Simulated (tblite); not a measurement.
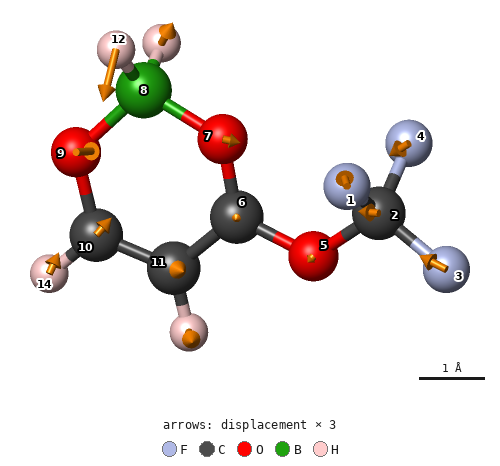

A relaxation of C₄H₄BF₃O₃. The starting structure is drawn; orange arrows show the displacements, 3 times their true length. The two geometries are superimposed by the best rigid fit.

The picture is a ball-and-stick view, seen at a tilt.

These are results of GFN2-xTB geometry optimisation, gas phase in tblite, not measurements. 

Describe the change and its energy.

Answer. Over 81 geometry steps the energy falls by 26.3 kcal/mol. The largest move after the best rigid fit is that of an H atom, 0.30 Å. Largest moves by element: H 0.30 Å, O 0.25 Å, F 0.17 Å, C 0.14 Å, B 0.01 Å. Some distances before and after: C–O 1.393 → 1.257 Å, C–C 1.474 → 1.391 Å, B–O 1.507 → 1.582 Å, C–O 1.418 → 1.345 Å. Bond angles that change, for instance: H–B–H 109.2° → 116.9°, O–C–C 121.7° → 126.8°, O–C–C 120.5° → 125.3°. The run took 0.56 s on 1 thread of Arm Neoverse V1, on a shared host.
